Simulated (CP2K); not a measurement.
**UHF/STO-3G run of AlO (oxoaluminum)**

What is the vertical doublet–quartet gap of AlO (oxoaluminum) at UHF/STO-3G? 

Program for the calculation: CP2K 2026.2.

5 further runs of the same task are left out: 3 that didn't finish, 2 set aside as unsound or not needed.

### 1 Starting point

AlO: 2 atoms, total charge 0, spin state doublet. As SMILES, `[O]=[Al]`. The shape is that of a PBE0-D4/def2-TZVP optimisation.

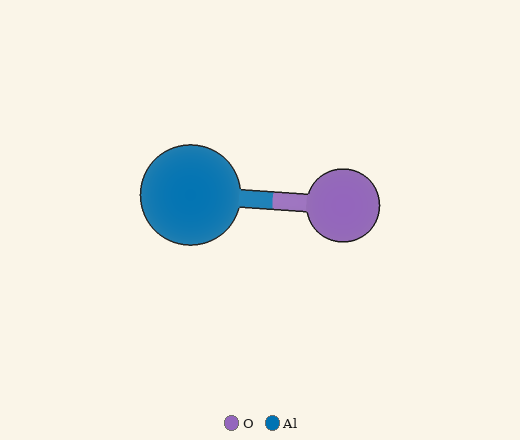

Viewed from a chosen angle; oxygen purple, aluminium blue.

### 2 The energy at UHF/STO-3G

Contents of molecule.xyz:

```xyz
2

O      0.000000     0.000000    -0.024920
Al     0.000000     0.000000     1.594970
```

Contents of run.inp:

```
&GLOBAL
    PROJECT run
    RUN_TYPE ENERGY
    PRINT_LEVEL MEDIUM
&END

&FORCE_EVAL
    METHOD QS
    &DFT
        BASIS_SET_FILE_NAME ./sto_3g.basis
        POTENTIAL_FILE_NAME POTENTIAL
        CHARGE 0
        MULTIPLICITY 2
        UKS T
        # Quickstep
        &QS
            METHOD GAPW
            EPS_DEFAULT 1.0E-10
        &END
        &MGRID
            CUTOFF 280
            REL_CUTOFF 50
            NGRIDS 4
        &END
        &POISSON
            PERIODIC NONE
            POISSON_SOLVER MULTIPOLE
        &END
        &SCF
            SCF_GUESS ATOMIC
            EPS_SCF 1.0E-07
            MAX_SCF 80
            ADDED_MOS 3
            &DIAGONALIZATION
                ALGORITHM STANDARD
            &END
            &MIXING
                METHOD DIRECT_P_MIXING
                ALPHA 0.4
            &END
        &END
        &XC
            &XC_FUNCTIONAL NONE
            &END
            # exact exchange
            &HF
                FRACTION 1
                &SCREENING
                    EPS_SCHWARZ 1.0E-10
                    SCREEN_ON_INITIAL_P F
                &END
                &INTERACTION_POTENTIAL
                    POTENTIAL_TYPE COULOMB
                &END
                &MEMORY
                    MAX_MEMORY 1050
                &END
            &END
        &END
        &PRINT
            &MOMENTS
                PERIODIC F
                REFERENCE COM
                MAX_MOMENT 1
            &END
            &MO ON
                ENERGIES T
                OCCUPATION_NUMBERS T
                NDIGITS 6
                &EACH
                    QS_SCF 0
                &END
                ADD_LAST NUMERIC
            &END
            &LOWDIN ON
            &END
            &HIRSHFELD OFF
            &END
            &MO_MOLDEN ON
                NDIGITS 8
            &END
        &END
    &END
    &SUBSYS
        &CELL
            ABC [angstrom] 7 7 8.6
            PERIODIC NONE
        &END
        &TOPOLOGY
            COORD_FILE_NAME molecule.xyz
            COORD_FILE_FORMAT XYZ
            &CENTER_COORDINATES
            &END
        &END
        &KIND O
            BASIS_SET STO-3G
            POTENTIAL ALL
            LEBEDEV_GRID 194
            RADIAL_GRID 100
        &END
        &KIND Al
            BASIS_SET STO-3G
            POTENTIAL ALL
            LEBEDEV_GRID 194
            RADIAL_GRID 100
        &END
    &END
&END
```

Started as:

```console
$ OMP_NUM_THREADS=1 cp2k.psmp run.inp > run.out
```

The program printed:

```text
CP2K| version string:                                       CP2K version 2026.2
[...]
 GLOBAL| Method name                                                        CP2K
[...]
 GLOBAL| Run type                                                         ENERGY
[...]
 DFT| Spin unrestricted (spin-polarized) Kohn-Sham calculation               UKS
 DFT| Multiplicity                                                             2
[...]
 DFT| Charge                                                                   0
[...]
 QS| Method:                                                                GAPW
[...]
 QS| Density cutoff [a.u.]:                                                140.0
[...]
 QS| Relative density cutoff [a.u.]:                                        25.0
[...]
                             - Atoms:                                          2
[...]
                             - Spherical basis functions:                     14
[...]
 Number of electrons:                                                         11
[...]
     1 P_Mix/Diag. 0.40E+00    0.3     0.71620170      -312.3661181194 -3.12E+02
[...]
    27 DIIS/Diag.  0.14E-06    0.1     0.00000008      -312.7728033012 -5.68E-14
  *** SCF run converged in    27 steps ***
[...]
  Overlap energy of the core charge distribution:               0.00000008578581
  Self energy of the core charge distribution:               -178.85238647183613
  Core Hamiltonian energy:                                   -133.81281551783297
  Hartree energy:                                              23.28573639999023
  Exchange-correlation energy:                                  0.00000000000000
  Hartree-Fock Exchange energy:                               -26.75291952993908
[...]
  Ideal and single determinant S**2 :                    0.750000       0.772828
[...]
                     Mulliken Population Analysis
 #  Atom  Element  Kind  Atomic population (alpha,beta) Net charge  Spin moment
       1     O        1         4.672161     3.817259    -0.489420     0.854902
       2     Al       2         6.327839     6.182741     0.489420     0.145098
 # Total charge and spin       11.000000    10.000000    -0.000000     1.000000
[...]
  Dipole moment [Debye]
    X=  0.1492717E-09 Y=  0.1491652E-09 Z=  0.2037828E+01  Total=      2.0378281
 ENERGY| Total FORCE_EVAL ( QS ) energy [hartree]           -312.772803301184581
[...]
```

It took 3.9 s on 1 thread of Arm Neoverse V2, shared host; peak memory 0.31 GiB.

### 3 The quartet

Contents of molecule.inp:

```
&GLOBAL
   PROJECT_NAME molecule
   RUN_TYPE ENERGY
   PRINT_LEVEL MEDIUM
&END GLOBAL

&FORCE_EVAL
   METHOD Quickstep
   &DFT
      BASIS_SET_FILE_NAME ./sto_3g.basis
      POTENTIAL_FILE_NAME POTENTIAL
      MULTIPLICITY 4
      UKS T
      &QS
         METHOD GAPW
         EPS_DEFAULT 1.0E-10
      &END QS
      # real-space grids
      &MGRID
         CUTOFF 280
         REL_CUTOFF 50
         NGRIDS 4
      &END MGRID
      # no periodic images
      &POISSON
         PERIODIC NONE
         POISSON_SOLVER MULTIPOLE
      &END POISSON
      # self-consistent field
      &SCF
         SCF_GUESS ATOMIC
         EPS_SCF 1.0E-06
         MAX_SCF 40
         &OT
            MINIMIZER DIIS
            PRECONDITIONER FULL_ALL
         &END OT
         &OUTER_SCF
            EPS_SCF 1.0E-06
            MAX_SCF 10
         &END OUTER_SCF
      &END SCF
      &XC
         &XC_FUNCTIONAL NONE
         &END XC_FUNCTIONAL
         &HF
            FRACTION 1
            &SCREENING
               EPS_SCHWARZ 1.0E-10
            &END SCREENING
            &MEMORY
               MAX_MEMORY 1050
            &END MEMORY
         &END HF
      &END XC
      # extra output
      &PRINT
         &MOMENTS
            PERIODIC F
            REFERENCE COM
            MAX_MOMENT 1
         &END MOMENTS
         &MO_CUBES
            NLUMO 3
            NHOMO -1
            WRITE_CUBE F
         &END MO_CUBES
         &LOWDIN ON
         &END LOWDIN
         &HIRSHFELD OFF
         &END HIRSHFELD
      &END PRINT
   &END DFT
   # atoms, cell and kinds
   &SUBSYS
      &CELL
         ABC 7 7 8.6
         PERIODIC NONE
      &END CELL
      &COORD
         O      0.000000     0.000000    -0.024920
         Al     0.000000     0.000000     1.594970
      &END COORD
      &TOPOLOGY
         &CENTER_COORDINATES
         &END CENTER_COORDINATES
      &END TOPOLOGY
      &KIND O
         BASIS_SET STO-3G
         POTENTIAL ALL
         LEBEDEV_GRID 194
         RADIAL_GRID 100
      &END KIND
      &KIND Al
         BASIS_SET STO-3G
         POTENTIAL ALL
         LEBEDEV_GRID 194
         RADIAL_GRID 100
      &END KIND
   &END SUBSYS
&END FORCE_EVAL
```

Started as:

```console
$ OMP_NUM_THREADS=1 cp2k.psmp -i molecule.inp -o molecule.out
```

The program printed:

```text
CP2K| version string:                                       CP2K version 2026.2
[...]
 GLOBAL| Method name                                                        CP2K
[...]
 GLOBAL| Run type                                                         ENERGY
[...]
 DFT| Spin unrestricted (spin-polarized) Kohn-Sham calculation               UKS
 DFT| Multiplicity                                                             4
[...]
 DFT| Charge                                                                   0
[...]
 QS| Method:                                                                GAPW
[...]
 QS| Density cutoff [a.u.]:                                                140.0
[...]
 QS| Relative density cutoff [a.u.]:                                        25.0
[...]
                             - Atoms:                                          2
[...]
                             - Spherical basis functions:                     14
[...]
 Number of electrons:                                                         12
[...]
     1 OT DIIS     0.15E+00    0.3     0.44253203      -298.7024790625 -2.99E+02
[...]
    28 OT DIIS     0.15E+00    0.1     0.00000073      -312.6651357003 -1.95E-04
  *** SCF run converged in    28 steps ***
[...]
  Overlap energy of the core charge distribution:               0.00000008578581
  Self energy of the core charge distribution:               -178.85238647183613
  Core Hamiltonian energy:                                   -133.73417429287585
  Hartree energy:                                              23.34843084496113
  Exchange-correlation energy:                                  0.00000000000000
  Hartree-Fock Exchange energy:                               -26.86414434480605
[...]
                     Mulliken Population Analysis
 #  Atom  Element  Kind  Atomic population (alpha,beta) Net charge  Spin moment
       1     O        1         4.777335     3.584339    -0.361674     1.192995
       2     Al       2         7.222666     5.415660     0.361674     1.807006
 # Total charge and spin       12.000001     9.000000    -0.000000     3.000001
[...]
  Dipole moment [Debye]
    X= -0.3577003E-05 Y=  0.6017014E-04 Z=  0.2514127E+01  Total=      2.5141268
[...]
 HOMO - LUMO gap [eV] :   14.659044
 ENERGY| Total FORCE_EVAL ( QS ) energy [hartree]           -312.665135700263647
[...]
```

It took 15 s on 1 thread of Arm Neoverse V2, shared host; peak memory 0.31 GiB.

### 4 Outcome

Level: UHF/STO-3G.

```
                                        quantity          value
                           doublet: total energy  -312.77280 Eh
                          doublet: dipole moment         2.04 D
     doublet: HOMO energy (highest over α and β)       -5.50 eV
      doublet: LUMO energy (lowest over α and β)        8.53 eV
                                   doublet: ⟨S²⟩          0.773
                           quartet: total energy  -312.66514 Eh
                          quartet: dipole moment         2.51 D
     quartet: HOMO energy (highest over α and β)       -0.36 eV
      quartet: LUMO energy (lowest over α and β)        7.08 eV
                                   quartet: ⟨S²⟩          3.756
vertical energy of the quartet above the doublet       2.930 eV
```

**Reading.** At this shape the quartet lies 2.93 eV (68 kcal/mol) above the doublet. In a minimal basis such a difference can be off by several eV, whatever the method.
